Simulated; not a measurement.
Pt₃S: single-point calculation

Pt₃S (Pm-3m, 4 atoms in the cell), computed with DFT PBE, scalar-relativistic, plane waves, PAW, no spin polarisation.

The structure was made by swapping elements on the sites of another compound; it need not be a known phase. It belongs to a series of runs on one base structure; here: Cu3Au (L1_2) type (Pm-3m, No. 221). Figures and captions count atoms from 1; the log counts them from 0 in places.

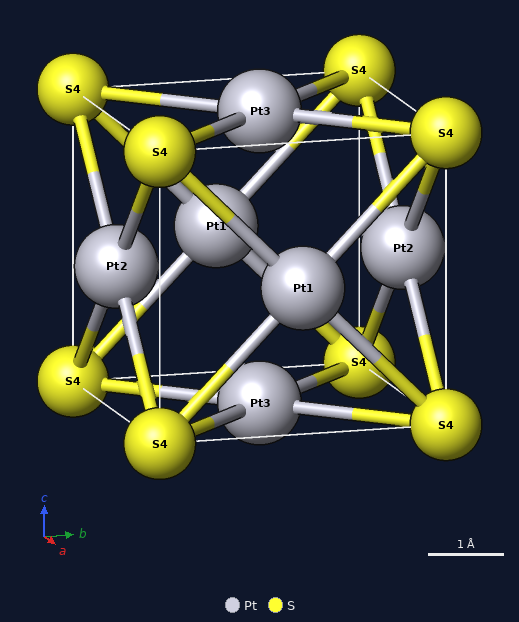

Fig. 1: The input geometry (ball-and-stick view of the cell of the calculation, seen slightly off an axis; atoms are numbered from 1 in the order of the input).

Input file
```yaml
crystal:
  lattice:
    - [4.0240645893, 0.0, 0.0]
    - [0.0, 4.0240645893, 0.0]
    - [0.0, 0.0, 4.0240645893]
  atoms:
    - { symbol: Pt, position: [0.0, 0.5, 0.5] }
    - { symbol: Pt, position: [0.5, 0.0, 0.5] }
    - { symbol: Pt, position: [0.5, 0.5, 0.0] }
    - { symbol: S, position: [0.0, 0.0, 0.0] }
basis:
  ecutwfc: 420
kpoints:
  mp_grid: { grid: [4, 4, 4] }
hamiltonian:
  xc: pbe
scf:
  occupations: { method: gaussian, width: 0.1 }
  lower_state_search: "off"
output:
  forces: true
  stress: true
  eigenvalues: true
```

Hardware: 1 thread of Intel Xeon (Granite Rapids), 128 GiB of memory available, shared host.

Run as:
```bash
dft run input.yaml --threads 1 --pin off --max-ram 2560MiB --backend cpu --events-out ev --progress --plain --runs-dir out
```

The program's output
```
Engine: dft, x86_64-unknown-linux-gnu
Pseudopotentials: kind: paw
Pseudopotential: Pt, paw, valence charge 18, recommended cutoff 420 eV (normal), Pt.paw
Pseudopotential: S, paw, valence charge 6, recommended cutoff 420 eV (normal), S.paw
Functional definition: PBE
  parameter kappa = 0.804
  parameter beta = 0.06672455060314922
  exchange = pbe_x(kappa = kappa, mu = beta*pi^2/3)
  correlation = pbe_c(beta = beta)
Crystal: 4 atoms, lattice volume = 65.162 Å³
Basis set: ecut = 420 eV, 1309 PW (Γ), exchange–correlation on 54×54×54 points (8 copies of the dense FFT grid, shifted against one another)
Bands: 36, of which v1, the nominal top of the filled ones, is band 30 counted from 1 (29 counted from 0)
Symmetry: 48 space group operations
Space group: Pm-3m (ITA 221), of the structure as read, at distance tolerance 4.0e-5 Å
k-points: 10 of 64
Non-local potential: Pt, projectors of the file, l = 0: 3, l = 1: 2, l = 2: 2, l = 3: 1
Non-local potential: S, projectors of the file, l = 0: 2, l = 1: 2, l = 2: 2
PAW form: soft (Blöchl's): semilocal exchange-correlation on the pseudo side does not see the compensation charge
PAW one-centre angular grid: Pt, 590 points (default); XC on 64 Gauss nodes
PAW one-centre angular grid: S, 110 points (default); XC on 64 Gauss nodes
Initial density: superposition of atomic densities (neutral atoms: chi_scale 0, normalization atom), corrected by the library's trained network
Initial wavefunctions: pseudopotential atomic-orbital guess
Functional: x = pbe(κ = 0.804, μ = 0.2195149727645171), c = pbe(β = 0.06672455060314922)
SCF iter   1: F=—  HF=-38469.170941 eV  |F-HF|=—  |Δ(HF+E_count)|=         —  Δρ=7.36e-3  dr2=4.05e-2  ethr=1.77e-3  ⟨swp⟩=5.8  Hψ=1375  notcnv=0
preconditioner: auto → Kerker (q_TF=auto, 2.691 Å⁻¹)  [metal: Δε(μ)=0.085 eV  Ē_g=7.194 eV  σ=0.100 eV  W_gap=0.45  n_scr=18 (ndim 8)  ℏωp=27.6 eV  f_vac=0.000  D(μ)=7.71/eV (n_scr^D=92)]
SCF iter   2: F=—  HF=-38469.166931 eV  |F-HF|=—  |Δ(HF+E_count)|=   4.01e-3  Δρ=3.99e-3  dr2=1.59e-2  ethr=6.76e-5  ⟨swp⟩=1.0  Hψ=440  notcnv=0
SCF iter   3: F=—  HF=-38469.163592 eV  |F-HF|=—  |Δ(HF+E_count)|=   3.34e-3  Δρ=7.85e-4  dr2=5.39e-4  ethr=2.65e-5  ⟨swp⟩=2.4  Hψ=485  notcnv=0
SCF iter   4: F=—  HF=-38469.163452 eV  |F-HF|=—  |Δ(HF+E_count)|=   1.40e-4  Δρ=1.90e-4  dr2=2.55e-5  ethr=8.99e-7  ⟨swp⟩=2.2  Hψ=490  notcnv=0
SCF iter   5: F=—  HF=-38469.163531 eV  |F-HF|=—  |Δ(HF+E_count)|=   7.94e-5  Δρ=5.77e-5  dr2=1.83e-6  ethr=4.24e-8  ⟨swp⟩=2.0  Hψ=472  notcnv=0
SCF iter   6: F=-38469.163531 eV  HF=-38469.163531 eV  |F-HF|=1.43e-8  |Δ(HF+E_count)|=   3.91e-7  Δρ=1.40e-5  dr2=9.48e-8  ethr=1.67e-10  ⟨swp⟩=5.7  Hψ=1547  notcnv=0
SCF 1 converged in 6 iterations: F = -38469.163531 eV  dr2 = 9.48e-8
  greatest PAW one-centre occupation: 1.000 electrons in one spin orbital (limit 2), on the Pt atom at site 2 (counted from 0), in its partial waves of l = 0
```

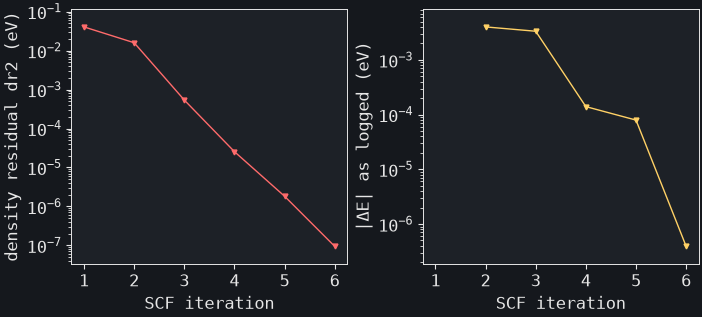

Fig. 2: Convergence of the self-consistent field: density residual dr2 and size of the energy change against the SCF iteration. The residual falls at every step.

```
SCF converged after 6 iterations
Free energy (F): -38469.163531 eV
Harris-Foulkes:  -38469.163531 eV  (|F-HF|=1.43e-8)
Internal energy: -38469.122104 eV  (E = F + TS)
E sigma→0 (E₀):  -38469.142818 eV
Entropy (-TS):   -0.041427 eV (-10.357 meV/atom)
Fermi energy:    18.154784 eV
--- Per-component energies (eV) ---
  E_band       = -573.516101
  E_kinetic    = 2012.869374
  E_local      = -5551.979614  (includes V_loc(G=0)·N_el)
  E_nonlocal   = 632.213107
  E_hartree    = 2097.550894
  E_xc         = -878.427993
  E_vxc        = -990.628477  (∫ρ·V_xc dr)
  E_paw        = -28962.774888  (= ΣΔE_a)
  E_vpaw       = -871.092189  (= ΣTr[D̂ρ^β])
  E_aug_tail   = 0.000677  (compensation charges beyond the density's cutoff)
  E_ewald      = -7818.573661
  E_smearing   = -0.041427  (= −TS)
  E_closure    = -0.000000  (closes the sum)
  Σ components = -38469.163531   (vs F -38469.163531, Δ=0.00e0)
--- Forces (eV/Å), atoms counted from 1 ---
  atom   1  Pt     0.00000000     0.00000000     0.00000000
  atom   2  Pt    -0.00000000    -0.00000000    -0.00000000
  atom   3  Pt    -0.00000000    -0.00000000    -0.00000000
  atom   4  S      0.00000000     0.00000000     0.00000000
  max |Σ_I F_I| component: 5.82e-29 eV/Å
--- Stress (GPa, compression-positive) ---
       -6.452898       0.000000       0.000000
        0.000000      -6.452898       0.000000
        0.000000       0.000000      -6.452898
  P = ⅓ Tr σ = -6.4529 GPa (-64.529 kbar)
--- Band table (eV; the first three rows and the last of 10) ---
  k-point 0: bands = ["-79.8410", "-79.8183", "-79.8183", "-34.1892", "-34.1892", "-34.1892", "-34.0418", "-34.0418", "-34.0418", "-33.9496", "-33.9496", "-33.9496", "3.6063", "11.0911", "13.1290", "13.1290", "13.1290", "13.1324", "13.1324", "14.3853", "14.3853", "14.3853", "15.4298", "16.1069", "16.1069", "16.1069", "17.4122", "17.4122", "18.2645", "18.7306", "18.7306", "18.7306", "23.9275", "23.9275", "23.9276", "24.4791"]
  k-point 1: bands = ["-79.8381", "-79.8212", "-79.8183", "-34.1704", "-34.1704", "-34.1557", "-34.0476", "-34.0476", "-34.0428", "-33.9861", "-33.9629", "-33.9629", "3.8826", "10.9746", "12.2835", "12.8941", "12.8941", "13.3147", "13.7175", "14.4186", "14.4524", "14.4524", "15.8162", "16.6838", "16.9418", "16.9418", "17.2716", "17.3821", "17.7198", "17.8688", "17.8688", "18.7320", "20.9965", "24.2283", "24.2283", "24.5387"]
  k-point 2: bands = ["-79.8334", "-79.8258", "-79.8183", "-34.1456", "-34.1456", "-34.0790", "-34.0658", "-34.0592", "-34.0592", "-34.0439", "-33.9763", "-33.9763", "4.2088", "10.1111", "12.6346", "12.6346", "12.8736", "13.5503", "14.6794", "15.1246", "15.1246", "15.2249", "15.4783", "16.0181", "16.0873", "16.0873", "16.5310", "16.5671", "17.5509", "18.5186", "18.5186", "18.7334", "20.9768", "23.4838", "23.4838", "25.0205"]
  k-point 9: bands = ["-79.8258", "-79.8258", "-79.8258", "-34.2665", "-34.1621", "-34.1621", "-34.1621", "-33.9634", "-33.9634", "-33.9590", "-33.9590", "-33.9590", "4.3551", "12.4322", "12.4322", "12.4322", "13.2325", "13.2325", "13.2325", "14.8765", "14.8765", "14.8765", "15.5859", "16.0409", "16.0409", "16.0409", "16.6868", "16.6868", "18.1011", "18.3189", "18.3189", "18.3189", "22.0792", "22.0792", "22.0792", "25.7253"]
```

Key numbers

```csv
quantity,value
outcome,converged
space group (tolerance 0.01 Å),Pm-3m (221)
electrons treated,60
free energy,−38469.1635 eV
Fermi energy,18.155 eV
gap on the k-point mesh,none (metallic)
pressure,−6.45 GPa
largest force (length of the vector),under 0.001 eV/Å
wall time,0.77 s
peak memory,0.33 GiB
```

Notes

Spin–orbit coupling is left out, which matters for Pt. The cell is under a tension of 6.5 GPa at this level, so it is not at its equilibrium volume.
